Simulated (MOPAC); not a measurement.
# PM3 run of C2H7BN (SMILES B[N]CC)

What is the vertical ionisation energy of C2H7BN at PM3? 

The calculation is run with MOPAC 23.2.5.

17 further runs of the same task are left out: 17 set aside as unsound or not needed.

**1. The system as given**

C2H7BN: 11 atoms, total charge 0, spin state doublet. SMILES: `B[N]CC`. The shape was relaxed beforehand at PM3. This is one conformer, not always the lowest.

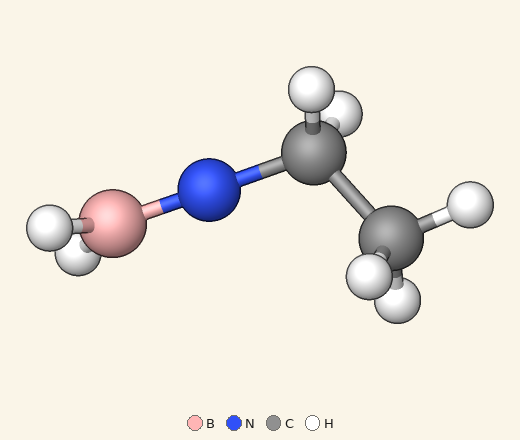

Viewed from a chosen angle; boron pink, nitrogen blue, carbon grey, hydrogen white.

**2. The harmonic vibrations at PM3**

File calc.mop:

```
PM3 FORCE THERMO(200,600,200) DOUBLET THREADS=1 AUX(PRECISION=6)
C2H7BN, PM3
B[N]CC
B     -0.577395 +1     2.042229 +1     0.170807 +1
N     -0.271283 +1     0.833106 +1    -0.226285 +1
C      0.062151 +1    -0.477289 +1    -0.669341 +1
C      0.404421 +1    -1.430911 +1     0.462887 +1
H     -1.626948 +1     2.407403 +1     0.423296 +1
H      0.162625 +1     2.896965 +1     0.313992 +1
H     -0.795033 +1    -0.864023 +1    -1.260048 +1
H      0.912992 +1    -0.390267 +1    -1.377702 +1
H      0.658236 +1    -2.420629 +1     0.061238 +1
H     -0.433883 +1    -1.566783 +1     1.159345 +1
H      1.266075 +1    -1.086510 +1     1.050513 +1
```

Launch:

```sh
$ mopac calc.mop
```

calc.out, shortened:

```text
MOPAC v23.2.5
PM3 CALCULATION RESULTS
[...]
           Empirical Formula: C2 H7 N B  =    11 atoms
      MOLECULAR POINT GROUP   :   Cs
[...]
 DIPOLE           X         Y         Z       TOTAL
 POINT-CHG.     2.610    -0.083     0.019     2.611
 HYBRID         0.587     0.025    -0.004     0.587
 SUM            3.197    -0.058     0.015     3.197
          GRADIENT NORM =   0.08111
[...]
          ZERO POINT ENERGY      55.301 KCAL/MOL
[...]
 FREQUENCY           118.94         B  1 -- N  2         +19.3% (293.1%)      0.0%
[...]
 FREQUENCY           211.14         C  4 -- H  9         +25.5% (259.9%)      0.0%
[...]
 FREQUENCY          2981.72         C  3 -- H  8         +49.3% ( 69.2%)     97.7%
[...]
 FREQUENCY          3079.78         C  4 -- H 10         +49.0% ( 72.2%)     97.3%
[...]
 FREQUENCY          3083.72         C  4 -- H  9         +61.7% ( 81.1%)     98.7%
[...]
 FREQUENCY          3181.10         C  4 -- H  9         +36.9% ( 58.4%)     97.6%
[...]
   TEMP. (K)   PARTITION FUNCTION   H.O.F.    ENTHALPY  HEAT CAPACITY ENTROPY
                                   KCAL/MOL   CAL/MOLE    CAL/K/MOL  CAL/K/MOL
 298.00  VIB.     0.1069D+02                  1928.7140    13.6073    11.1797
         ROT.     0.4190D+05                   888.2803     2.9808    24.1305
         INT.     0.4477D+06                  2816.9943    16.5881    35.3102
         TRA.     0.4040D+27                  1480.4672     4.9680    37.9818
         TOT.                        8.170    4297.4615    21.5561    73.2920
 200.00  VIB.     0.3732D+01                   835.3049     8.8353     6.7936
         ROT.     0.2304D+05                   596.1613     2.9808    22.9418
[...]
           FORCE CONSTANT IN CARTESIAN COORDINATES (Millidynes/A)
    ATOM   CHEMICAL       X               Y               Z
   NUMBER   SYMBOL  FORCE CONSTANT  FORCE CONSTANT  FORCE CONSTANT
      1       B        9.983154        1.689153        4.478838
      2       N       14.800348        1.200694        0.677176
      3       C        9.071925        7.921640        7.661590
      4       C        8.340198        8.083970        8.205972
      5       H        1.484899        0.306451        2.483668
      6       H        1.487516        0.311710        2.475791
      7       H        0.954224        1.106238        4.028641
      8       H        0.952656        2.490227        2.646221
      9       H        5.364410        0.754051        0.666231
     10       H        1.054752        2.849061        2.924884
[...]
 * JOB ENDED NORMALLY *
[...]
```

It took 0.14 s on 1 thread of AMD EPYC 9R45 (Zen 5), shared host.

**3. The singlet cation: the energy at PM3**

File mol.mop:

```
charge=1 disp 1scf singlet pm3 aux(precision=9) threads=1
C2H7BN

B     -0.577395 1     2.042229 1     0.170807 1
N     -0.271283 1     0.833106 1    -0.226285 1
C      0.062151 1    -0.477289 1    -0.669341 1
C      0.404421 1    -1.430911 1     0.462887 1
H     -1.626948 1     2.407403 1     0.423296 1
H      0.162625 1     2.896965 1     0.313992 1
H     -0.795033 1    -0.864023 1    -1.260048 1
H      0.912992 1    -0.390267 1    -1.377702 1
H      0.658236 1    -2.420629 1     0.061238 1
H     -0.433883 1    -1.566783 1     1.159345 1
H      1.266075 1    -1.086510 1     1.050513 1
```

Launch:

```sh
$ mopac mol.mop
```

mol.out, shortened:

```text
MOPAC v23.2.5
PM3 CALCULATION RESULTS
[...]
           Empirical Formula: C2 H7 N B  =    11 atoms
      MOLECULAR POINT GROUP   :   Cs
[...]
     SCF FIELD WAS ACHIEVED
[...]
                              SUM =        205.35929 KCAL/MOL = FINAL HEAT OF FORMATION
          TOTAL ENERGY            =       -594.12549 EV
          ELECTRONIC ENERGY       =      -2009.75557 EV
          CORE-CORE REPULSION     =       1415.63008 EV
          COSMO AREA              =        111.00 SQUARE ANGSTROMS
          COSMO VOLUME            =         92.52 CUBIC ANGSTROMS
          IONIZATION POTENTIAL    =         17.560658 EV
          HOMO LUMO ENERGIES (EV) =        -17.561 -7.896
          NO. OF FILLED LEVELS    =         11
          MOLECULAR WEIGHT        =         55.8940         POINT GROUP:  Cs
[...]
              NET ATOMIC CHARGES AND DIPOLE CONTRIBUTIONS
  ATOM NO.   TYPE          CHARGE      No. of ELECS.   s-Pop       p-Pop
    1          B          -0.605777        3.6058     1.00359     2.60218
    2          N           0.760039        4.2400     1.27515     2.96481
    3          C          -0.181367        4.1814     1.18378     2.99759
    4          C          -0.141317        4.1413     1.14231     2.99900
    5          H           0.299571        0.7004     0.70043
    6          H           0.299784        0.7002     0.70022
    7          H           0.155884        0.8441     0.84412
    8          H           0.155524        0.8445     0.84448
    9          H           0.101347        0.8987     0.89865
   10          H           0.078186        0.9218     0.92181
   11          H           0.078126        0.9219     0.92187
 DIPOLE           X         Y         Z       TOTAL
 POINT-CHG.    -0.658     2.167    -0.811     2.406
 HYBRID         0.073    -0.340    -0.270     0.440
 SUM           -0.585     1.827    -1.081     2.202
[...]
 * JOB ENDED NORMALLY *
[...]
```

Run time: 0.04 s. Hardware: 1 thread of AMD EPYC 9R45 (Zen 5), shared host.

**4. Summary of results**

Level: PM3.

| quantity | value |
| --- | --- |
| run 2, PM3: heat of formation | 8.2 kcal/mol |
| run 2, PM3: lowest harmonic wavenumber | 119 cm⁻¹ |
| run 2, PM3: highest harmonic wavenumber | 3181 cm⁻¹ |
| run 2, PM3: zero-point energy | 231.4 kJ/mol |
| singlet cation: total energy | -21.83371 Eh |
| singlet cation: HOMO energy | -17.56 eV |
| singlet cation: LUMO energy | -7.90 eV |
| singlet cation: HOMO–LUMO gap | 9.66 eV |
| singlet cation: heat of formation | 205.4 kcal/mol |
| vertical ionisation energy (to the singlet cation) | 8.551 eV |

The vertical ionisation energy comes to 8.55 eV (197 kcal/mol). Only the singlet of the ionised species was computed; a triplet could lie lower. All 27 modes (run 2, PM3) are real, so the shape is a minimum at this level.
